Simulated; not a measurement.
# Collinear magnetic orders of 1 ML V on Pt(111), fcc site, 4 substrate layers, part 2 of 2

Does 1 ML V on Pt(111), fcc site, 4 substrate layers prefer parallel or opposed moments?

Plane-wave spin-polarised DFT; first run at PBE; each input names its own settings.

So far: The structure; A first, coarse relaxation; Relaxation.

## 4. Order 1, typed as ferro +++++

Level of this step: PBE; plane-wave spin-polarised DFT, collinear, default PAW files, self-consistent single point.

The density is converged from the given moments; the state reached depends on that start.

All moments start parallel, the simplest order.

input.yaml reads:

```yaml
crystal:
  lattice:
    - [2.77313106, 2.9e-07, 0.0]
    - [-1.38656578, 2.4016018, 0.0]
    - [0.0, 0.0, 22.999732]
  atoms:
    - { symbol: Pt, position: [0.0, 0.0, 0.29767006], spin: 0.6 }
    - { symbol: Pt, position: [0.66666667, 0.33333333, 0.39980108], spin: 0.6 }
    - { symbol: Pt, position: [0.33333333, 0.66666667, 0.50184844], spin: 0.6 }
    - { symbol: Pt, position: [0.0, 0.0, 0.60749346], spin: 0.6 }
    - { symbol: V, position: [0.66666667, 0.33333333, 0.69692197], spin: 1.5 }
magnetization:
  spin_polarized: true
kpoints:
  mp_grid: { grid: [16, 16, 1] }
hamiltonian:
  xc: pbe
scf:
  occupations: { method: fermi_dirac, width: 0.1 }
checkpoint:
  write: ground.run
  compress: false
  write_wavefunctions: false
  write_every: 100000
```

Run with:

```bash
dft run input.yaml --threads 4 --pin off --max-ram 8192MiB --backend cpu --events-out ev --progress --plain --runs-dir out
```

Numbers of over 12 decimals in the logs are rounded to 6 here.

Log:

```text
[...]
Crystal: 5 atoms, lattice volume = 153.177 Å³
Basis set: ecut = 420 eV, 3005 PW (Γ)
Bands: 54, of which v1, the nominal top of the filled ones, is band 43 counted from 1 (42 counted from 0)
Symmetry: 6 space group operations
[...]
k-points: 30 of 256 (time reversal used)
[...]
Starting moments: Σ|m| = 3.9 μB on 5 of 5 sites
[...]
SCF iter   1: F=—  HF=-53004.433430 eV  |F-HF|=—  |Δ(HF+E_count)|=         —  Δρ=5.25e-2 (↑5.25e-2 ↓3.97e-2)  dr2=3.18e1  dr2_m=1.58e0  M=0.573 μB ∫|m|=0.582 μB  β_m=0.30  ethr=3.10e-3  ⟨swp⟩=8.3  Hψ=13890  notcnv=0  defer=13
[...]
SCF iter  16: F=-53003.363417 eV  HF=-53003.363417 eV  |F-HF|=1.49e-8  |Δ(HF+E_count)|=   9.00e-9  Δρ=7.15e-7 (↑4.66e-7 ↓7.15e-7)  dr2=1.66e-8  dr2_m=1.18e-10  M=0.429 μB ∫|m|=0.476 μB  ethr=4.05e-11  ⟨swp⟩=1.0  Hψ=8280  notcnv=0
SCF 1 converged in 16 iterations: F = -53003.363417 eV  dr2 = 1.66e-8
[...]
SCF converged after 16 iterations
Magnetization: 0.4290 μB (42.7145 up, 42.2855 down)
Absolute magnetization: 0.4763 μB (∫|ρ↑−ρ↓|, with the PAW one-centre terms)
[...]
Per-site moments (μB) at R_I (Å): [(-0.00361027, 1.143917), (-0.00182253, 1.143917), (-0.00482091, 1.143917), (-0.00631651, 1.075192), (0.292728, 1.075192)]
Free energy (F): -53003.363417 eV
[...]
Internal energy: -53003.102524 eV  (E = F + TS)
E sigma→0 (E₀):  -53003.232971 eV
Entropy (-TS):   -0.260893 eV (-52.179 meV/atom)
Fermi energy:    8.059118 eV
[...]
```

Run time: 21 s. Hardware: 4 threads of Arm Neoverse V1, shared host; peak memory 0.63 GiB; 81 s of CPU time.

Reading the cycles: dr2 is the Hartree energy of the density residual (eV), the measure of convergence; HF is the Harris–Foulkes estimate of the energy, which meets the free energy F at convergence.

Site moment by atom:

| atom | site moment (μB) |
| --- | --- |
| Pt1 | -0.004 |
| Pt2 | -0.002 |
| Pt3 | -0.005 |
| Pt4 | -0.006 |
| V5 | 0.293 |

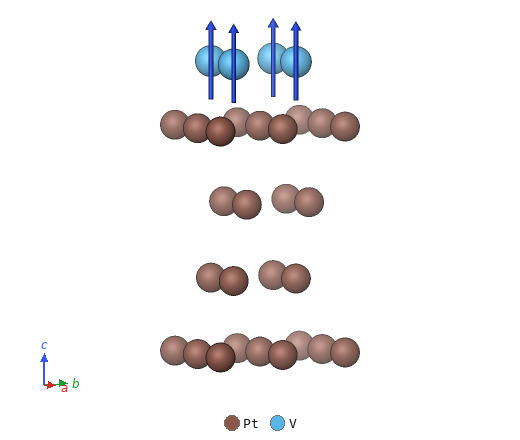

Site moment as arrows, the longest 0.293 μB. Up and down stand for the sign. Arrows give size and sign along the axis of quantisation, drawn up and down the page. 2×2×1 cells are drawn. Some periodic images of atoms are drawn too.

The run ends ferromagnetic, with moments up to 0.293 μB; some typed moments fell under 0.15 μB.

## 5. Start 2: antiferro q=(1/2,0,0) +−+−−+−++−

Wavevectors q are in fractions of the reciprocal vectors of the first cell as typed.

Now an order with opposed moments, at the same cutoff and smearing.

The cell is doubled to 10 atoms to hold this order.

input.yaml reads:

```yaml
crystal:
  lattice:
    - [5.54626212, 5.8e-07, 0.0]
    - [-1.38656578, 2.4016018, 0.0]
    - [0.0, 0.0, 22.999732]
  atoms:
    - { symbol: Pt, position: [0.0, 0.0, 0.29767006], spin: 0.6 }
    - { symbol: Pt, position: [0.5, 0.0, 0.29767006], spin: -0.6 }
    - { symbol: Pt, position: [0.333333335, 0.33333333, 0.39980108], spin: 0.6 }
    - { symbol: Pt, position: [0.833333335, 0.33333333, 0.39980108], spin: -0.6 }
    - { symbol: Pt, position: [0.166666665, 0.66666667, 0.50184844], spin: -0.6 }
    - { symbol: Pt, position: [0.666666665, 0.66666667, 0.50184844], spin: 0.6 }
    - { symbol: Pt, position: [0.0, 0.0, 0.60749346], spin: -0.6 }
    - { symbol: Pt, position: [0.5, 0.0, 0.60749346], spin: 0.6 }
    - { symbol: V, position: [0.333333335, 0.33333333, 0.69692197], spin: 1.5 }
    - { symbol: V, position: [0.833333335, 0.33333333, 0.69692197], spin: -1.5 }
magnetization:
  spin_polarized: true
kpoints:
  mp_grid: { grid: [8, 16, 1] }
hamiltonian:
  xc: pbe
scf:
  occupations: { method: fermi_dirac, width: 0.1 }
checkpoint:
  write: ground.run
  compress: false
  write_wavefunctions: false
  write_every: 100000
```

Log:

```text
[...]
Crystal: 10 atoms, lattice volume = 306.354 Å³
Basis set: ecut = 420 eV, 6013 PW (Γ)
Bands: 107, of which v1, the nominal top of the filled ones, is band 85 counted from 1 (84 counted from 0)
Symmetry: 2 space group operations
[...]
k-points: 41 of 128 (time reversal used)
[...]
Starting moments: Σ|m| = 7.8 μB on 10 of 10 sites
Starting magnetic order: antiferromagnet; a translation exchanges its spin sublattices: spin-degenerate at every k-point
[...]
SCF iter   1: F=—  HF=-106008.726523 eV  |F-HF|=—  |Δ(HF+E_count)|=         —  Δρ=4.33e-2 (↑4.33e-2 ↓4.33e-2)  dr2=6.38e1  dr2_m=2.33e0  M=0.000 μB ∫|m|=1.393 μB  β_m=0.30  ethr=3.10e-3  ⟨swp⟩=7.2  Hψ=17797  notcnv=0  defer=92
[...]
SCF iter  19: F=-106006.724680 eV  HF=-106006.724680 eV  |F-HF|=1.38e-9  |Δ(HF+E_count)|=   2.02e-8  Δρ=5.53e-7 (↑5.53e-7 ↓5.53e-7)  dr2=1.97e-9  dr2_m=7.17e-10  M=0.000 μB ∫|m|=1.344 μB  ethr=1.96e-11  ⟨swp⟩=2.7  Hψ=7845  notcnv=0
SCF 1 converged in 19 iterations: F = -106006.724680 eV  dr2 = 1.97e-9
[...]
SCF converged after 19 iterations
Magnetization: 0.0000 μB (85.0000 up, 85.0000 down)
Absolute magnetization: 1.3458 μB (∫|ρ↑−ρ↓|, with the PAW one-centre terms)
[...]
Per-site moments (μB) at R_I (Å): [(0.0030838, 1.143917), (-0.0030838, 1.143917), (0.00229775, 1.143917), (-0.00229775, 1.143917), (0.00989402, 1.143917), (-0.00989402, 1.143917), (-0.00597699, 1.075192), (0.00597699, 1.075192), (0.529013, 1.075192), (-0.529013, 1.075192)]
Free energy (F): -106006.724680 eV
[...]
Internal energy: -106006.186787 eV  (E = F + TS)
E sigma→0 (E₀):  -106006.455734 eV
Entropy (-TS):   -0.537893 eV (-53.789 meV/atom)
Fermi energy:    8.042024 eV
[...]
```

Wall time 84 s (4 threads); peak memory 1.9 GiB; 5.5 min of CPU time.

Site moment by atom:

| atom | site moment (μB) |
| --- | --- |
| Pt1 | 0.003 |
| Pt2 | -0.003 |
| Pt3 | 0.002 |
| Pt4 | -0.002 |
| Pt5 | 0.010 |
| Pt6 | -0.010 |
| Pt7 | -0.006 |
| Pt8 | 0.006 |
| V9 | 0.529 |
| V10 | -0.529 |

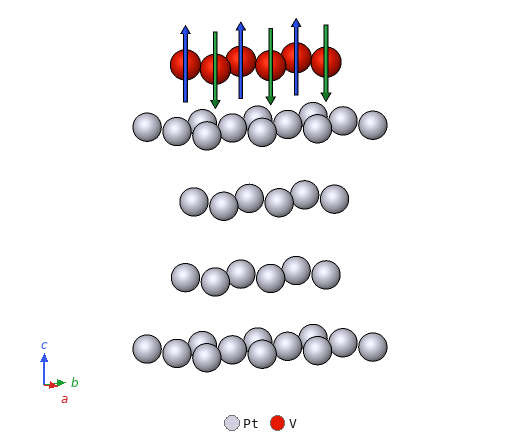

Site moment as arrows, the longest 0.529 μB. Up and down stand for the sign. Arrows give size and sign along the axis of quantisation, drawn up and down the page. The two directions have two colours. 1×3×1 cells are drawn. Some periodic images of atoms are drawn too.

The run ends antiferromagnetic, with moments up to 0.529 μB; some typed moments fell under 0.15 μB, 0.215 meV an atom above the first run in free energy.

## 6. Start 3: antiferro q=(1/2,0,0) +−+−−++−−+

The density is converged from the given moments; the state reached depends on that start.

The cell is doubled to 10 atoms to hold this order.

input.yaml, the sections that differ from step 5:

```yaml
crystal:
  lattice:
    - [5.54626212, 5.8e-07, 0.0]
    - [-1.38656578, 2.4016018, 0.0]
    - [0.0, 0.0, 22.999732]
  atoms:
    - { symbol: Pt, position: [0.0, 0.0, 0.29767006], spin: 0.6 }
    - { symbol: Pt, position: [0.5, 0.0, 0.29767006], spin: -0.6 }
    - { symbol: Pt, position: [0.333333335, 0.33333333, 0.39980108], spin: 0.6 }
    - { symbol: Pt, position: [0.833333335, 0.33333333, 0.39980108], spin: -0.6 }
    - { symbol: Pt, position: [0.166666665, 0.66666667, 0.50184844], spin: -0.6 }
    - { symbol: Pt, position: [0.666666665, 0.66666667, 0.50184844], spin: 0.6 }
    - { symbol: Pt, position: [0.0, 0.0, 0.60749346], spin: 0.6 }
    - { symbol: Pt, position: [0.5, 0.0, 0.60749346], spin: -0.6 }
    - { symbol: V, position: [0.333333335, 0.33333333, 0.69692197], spin: -1.5 }
    - { symbol: V, position: [0.833333335, 0.33333333, 0.69692197], spin: 1.5 }
# magnetization, kpoints, hamiltonian, scf, checkpoint: as in step 5
```

Log:

```text
[...]
Crystal: 10 atoms, lattice volume = 306.354 Å³
Basis set: ecut = 420 eV, 6013 PW (Γ)
Bands: 107, of which v1, the nominal top of the filled ones, is band 85 counted from 1 (84 counted from 0)
Symmetry: 2 space group operations
[...]
k-points: 41 of 128 (time reversal used)
[...]
Starting moments: Σ|m| = 7.8 μB on 10 of 10 sites
[...]
Free energy (F): -106006.724680 eV
[...]
Internal energy: -106006.186788 eV  (E = F + TS)
E sigma→0 (E₀):  -106006.455734 eV
Entropy (-TS):   -0.537892 eV (-53.789 meV/atom)
Fermi energy:    8.042022 eV
[...]
[key lines of the parts left out:]
SCF converged after 19 iterations
Magnetization: 0.0000 μB (85.0000 up, 85.0000 down)
```

Elapsed: 84 s, on 4 threads; peak memory 1.8 GiB; 5.5 min of CPU time.

Site moment by atom:

| atom | site moment (μB) |
| --- | --- |
| Pt1 | -0.003 |
| Pt2 | 0.003 |
| Pt3 | -0.002 |
| Pt4 | 0.002 |
| Pt5 | -0.010 |
| Pt6 | 0.010 |
| Pt7 | 0.006 |
| Pt8 | -0.006 |
| V9 | -0.529 |
| V10 | 0.529 |

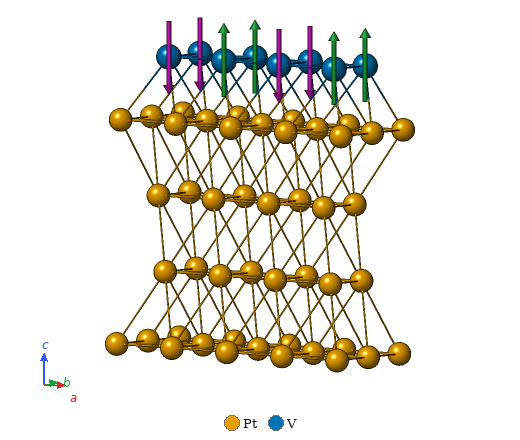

Site moment as arrows, the longest 0.529 μB. Up and down stand for the sign. Arrows give size and sign along the axis of quantisation, drawn up and down the page. The two directions have two colours. 2×2×1 cells are drawn. Some periodic images of atoms are drawn too.

The run ends antiferromagnetic, with moments up to 0.529 μB; some typed moments fell under 0.15 μB, 0.215 meV an atom above the first run in free energy.

## 7. Run 4 (antiferro q=(0,1/2,0) +−+−−++−+−)

This order needs a doubled cell of 10 atoms.

This run holds the same structure in another cell (a 5.546 → 2.773 Å, b 2.773 → 5.546 Å).

input.yaml reads:

```yaml
crystal:
  lattice:
    - [2.77313106, 2.9e-07, 0.0]
    - [-2.77313156, 4.8032036, 0.0]
    - [0.0, 0.0, 22.999732]
  atoms:
    - { symbol: Pt, position: [0.0, 0.0, 0.29767006], spin: 0.6 }
    - { symbol: Pt, position: [0.0, 0.5, 0.29767006], spin: -0.6 }
    - { symbol: Pt, position: [0.66666667, 0.166666665, 0.39980108], spin: 0.6 }
    - { symbol: Pt, position: [0.66666667, 0.666666665, 0.39980108], spin: -0.6 }
    - { symbol: Pt, position: [0.33333333, 0.333333335, 0.50184844], spin: -0.6 }
    - { symbol: Pt, position: [0.33333333, 0.833333335, 0.50184844], spin: 0.6 }
    - { symbol: Pt, position: [0.0, 0.0, 0.60749346], spin: 0.6 }
    - { symbol: Pt, position: [0.0, 0.5, 0.60749346], spin: -0.6 }
    - { symbol: V, position: [0.66666667, 0.166666665, 0.69692197], spin: 1.5 }
    - { symbol: V, position: [0.66666667, 0.666666665, 0.69692197], spin: -1.5 }
magnetization:
  spin_polarized: true
kpoints:
  mp_grid: { grid: [16, 8, 1] }
hamiltonian:
  xc: pbe
scf:
  occupations: { method: fermi_dirac, width: 0.1 }
checkpoint:
  write: ground.run
  compress: false
  write_wavefunctions: false
  write_every: 100000
```

Log:

```text
[...]
Crystal: 10 atoms, lattice volume = 306.354 Å³
Basis set: ecut = 420 eV, 6013 PW (Γ)
Bands: 107, of which v1, the nominal top of the filled ones, is band 85 counted from 1 (84 counted from 0)
Symmetry: 2 space group operations
[...]
k-points: 41 of 128 (time reversal used)
[...]
Starting moments: Σ|m| = 7.8 μB on 10 of 10 sites
[...]
Free energy (F): -106006.724680 eV
[...]
Internal energy: -106006.186790 eV  (E = F + TS)
E sigma→0 (E₀):  -106006.455735 eV
Entropy (-TS):   -0.537891 eV (-53.789 meV/atom)
Fermi energy:    8.042015 eV
[...]
[key lines of the parts left out:]
SCF converged after 18 iterations
Magnetization: 0.0000 μB (85.0000 up, 85.0000 down)
```

Elapsed: 77 s, on 4 threads; peak memory 1.9 GiB; 5 min of CPU time.

The run ends antiferromagnetic, with moments up to 0.529 μB; some typed moments fell under 0.15 μB, 0.215 meV an atom above the first run in free energy.

## 8. Run 5 (antiferro q=(1/2,0,0) +−+−+−+−−+)

This order needs a doubled cell of 10 atoms.

input.yaml reads:

```yaml
crystal:
  lattice:
    - [5.54626212, 5.8e-07, 0.0]
    - [-1.38656578, 2.4016018, 0.0]
    - [0.0, 0.0, 22.999732]
  atoms:
    - { symbol: Pt, position: [0.0, 0.0, 0.29767006], spin: 0.6 }
    - { symbol: Pt, position: [0.5, 0.0, 0.29767006], spin: -0.6 }
    - { symbol: Pt, position: [0.333333335, 0.33333333, 0.39980108], spin: 0.6 }
    - { symbol: Pt, position: [0.833333335, 0.33333333, 0.39980108], spin: -0.6 }
    - { symbol: Pt, position: [0.166666665, 0.66666667, 0.50184844], spin: 0.6 }
    - { symbol: Pt, position: [0.666666665, 0.66666667, 0.50184844], spin: -0.6 }
    - { symbol: Pt, position: [0.0, 0.0, 0.60749346], spin: 0.6 }
    - { symbol: Pt, position: [0.5, 0.0, 0.60749346], spin: -0.6 }
    - { symbol: V, position: [0.333333335, 0.33333333, 0.69692197], spin: -1.5 }
    - { symbol: V, position: [0.833333335, 0.33333333, 0.69692197], spin: 1.5 }
magnetization:
  spin_polarized: true
kpoints:
  mp_grid: { grid: [8, 16, 1] }
hamiltonian:
  xc: pbe
scf:
  occupations: { method: fermi_dirac, width: 0.1 }
checkpoint:
  write: ground.run
  compress: false
  write_wavefunctions: false
  write_every: 100000
```

Log:

```text
[...]
Crystal: 10 atoms, lattice volume = 306.354 Å³
Basis set: ecut = 420 eV, 6013 PW (Γ)
Bands: 107, of which v1, the nominal top of the filled ones, is band 85 counted from 1 (84 counted from 0)
Symmetry: 2 space group operations
[...]
k-points: 41 of 128 (time reversal used)
[...]
Starting moments: Σ|m| = 7.8 μB on 10 of 10 sites
[...]
Free energy (F): -106006.724680 eV
[...]
Internal energy: -106006.186788 eV  (E = F + TS)
E sigma→0 (E₀):  -106006.455734 eV
Entropy (-TS):   -0.537892 eV (-53.789 meV/atom)
Fermi energy:    8.042020 eV
[...]
[key lines of the parts left out:]
SCF converged after 19 iterations
Magnetization: 0.0000 μB (85.0000 up, 85.0000 down)
```

Elapsed: 84 s, on 4 threads; peak memory 1.9 GiB; 5.5 min of CPU time.

The run ends antiferromagnetic, with moments up to 0.529 μB; some typed moments fell under 0.15 μB, 0.215 meV an atom above the first run in free energy.

## 9. Run 6 (antiferro q=(0,1/2,0) +−+−−+−++−)

This order needs a doubled cell of 10 atoms.

input.yaml reads:

```yaml
crystal:
  lattice:
    - [2.77313106, 2.9e-07, 0.0]
    - [-2.77313156, 4.8032036, 0.0]
    - [0.0, 0.0, 22.999732]
  atoms:
    - { symbol: Pt, position: [0.0, 0.0, 0.29767006], spin: 0.6 }
    - { symbol: Pt, position: [0.0, 0.5, 0.29767006], spin: -0.6 }
    - { symbol: Pt, position: [0.66666667, 0.166666665, 0.39980108], spin: 0.6 }
    - { symbol: Pt, position: [0.66666667, 0.666666665, 0.39980108], spin: -0.6 }
    - { symbol: Pt, position: [0.33333333, 0.333333335, 0.50184844], spin: -0.6 }
    - { symbol: Pt, position: [0.33333333, 0.833333335, 0.50184844], spin: 0.6 }
    - { symbol: Pt, position: [0.0, 0.0, 0.60749346], spin: -0.6 }
    - { symbol: Pt, position: [0.0, 0.5, 0.60749346], spin: 0.6 }
    - { symbol: V, position: [0.66666667, 0.166666665, 0.69692197], spin: 1.5 }
    - { symbol: V, position: [0.66666667, 0.666666665, 0.69692197], spin: -1.5 }
magnetization:
  spin_polarized: true
kpoints:
  mp_grid: { grid: [16, 8, 1] }
hamiltonian:
  xc: pbe
scf:
  occupations: { method: fermi_dirac, width: 0.1 }
checkpoint:
  write: ground.run
  compress: false
  write_wavefunctions: false
  write_every: 100000
```

Log:

```text
[...]
Crystal: 10 atoms, lattice volume = 306.354 Å³
Basis set: ecut = 420 eV, 6013 PW (Γ)
Bands: 107, of which v1, the nominal top of the filled ones, is band 85 counted from 1 (84 counted from 0)
Symmetry: 2 space group operations
[...]
k-points: 41 of 128 (time reversal used)
[...]
Starting moments: Σ|m| = 7.8 μB on 10 of 10 sites
[...]
Free energy (F): -106006.724680 eV
[...]
Internal energy: -106006.186786 eV  (E = F + TS)
E sigma→0 (E₀):  -106006.455733 eV
Entropy (-TS):   -0.537895 eV (-53.789 meV/atom)
Fermi energy:    8.042013 eV
[...]
[key lines of the parts left out:]
SCF converged after 18 iterations
Magnetization: 0.0000 μB (85.0000 up, 85.0000 down)
```

Wall time 77 s (4 threads); peak memory 1.8 GiB.

The run ends antiferromagnetic, with moments up to 0.529 μB; some typed moments fell under 0.15 μB, 0.215 meV an atom above the first run in free energy.

## 10. Energies of the orders

Lowest of the starts tried; no proof of the ground state; magnetic atoms are those with over 0.1 μB in the lowest state with moments; «order kept» is no where a typed moment turned over or fell under 0.15 μB. Ranking, by row:

| typed order | final state | order kept | energy over the lowest (meV an atom) | energy (meV a magnetic atom) | largest moment (μB) | net moment (μB a cell) | atoms |
| --- | --- | --- | --- | --- | --- | --- | --- |
| ferro +++++ | ferromagnetic | no | 0 | 0 | 0.293 | 0.429 | 5 |
| antiferro q=(0,1/2,0) +-+--+-++- | antiferromagnetic | no | 0.215 | 1.077 | 0.529 | 0 | 10 |
| antiferro q=(1/2,0,0) +-+--++--+ | antiferromagnetic | no | 0.215 | 1.077 | 0.529 | 0 | 10 |
| antiferro q=(1/2,0,0) +-+--+-++- | antiferromagnetic | no | 0.215 | 1.077 | 0.529 | 0 | 10 |
| antiferro q=(1/2,0,0) +-+-+-+--+ | antiferromagnetic | no | 0.215 | 1.077 | 0.529 | 0 | 10 |
| antiferro q=(0,1/2,0) +-+--++-+- | antiferromagnetic | no | 0.215 | 1.077 | 0.529 | 0 | 10 |

## 11. Results

| Quantity | Value |
| --- | --- |
| lowest state found | ferromagnetic (typed ferro +++++) |
| largest site moment in that state | 0.293 μB |
| net moment a cell in that state | 0.43 μB |
| next state | antiferromagnetic, 1.08 meV a magnetic atom higher |

**Reading.** Of the runs that finished, the ferromagnetic state from the start «ferro +++++» lies lowest, with moments up to 0.293 μB, 1.1 meV a magnetic atom below the next, an antiferromagnetic state. The two lowest states lie so close that the mesh, the functional or spin–orbit coupling could swap them. A coupling run on the lowest state with moments reads a negative rotation (-2.2 meV a cell at q = (0.31, 0.35, 0.00) of its cell, a point of a coarse mesh), so another order, collinear or not, may lie lower; for orders in the ranking the self-consistent energies outweigh this reading. These are free energies at a smearing of 0.1 eV; extrapolated to zero width the step to the next state is 5.10 meV a magnetic atom.

**Limits.** Only free energies at a smearing of 0.1 eV are compared; with states at the Fermi level the differences shift at zero width. Only 2 distinct end states were reached, which is no proof of the ground state: further patterns and wavevectors are not in the ranking.

[Logs and program files are shortened in this print: banners, set-up blocks, solver, clock and traceback lines can be left out without a mark of their own.]

[Logs are printed without paths, hosts, clocks, repeated set-up lines and the standing remarks that a program may print on its own settings, such as how far it seeks lower states.]

[Hosts, paths, dates, database ids (printed as entryN), source tags and the programs' standing remarks are cut or masked in the printed files.]

[Where a cell is said to come from a database of computed structures, the database is the Materials Project.]
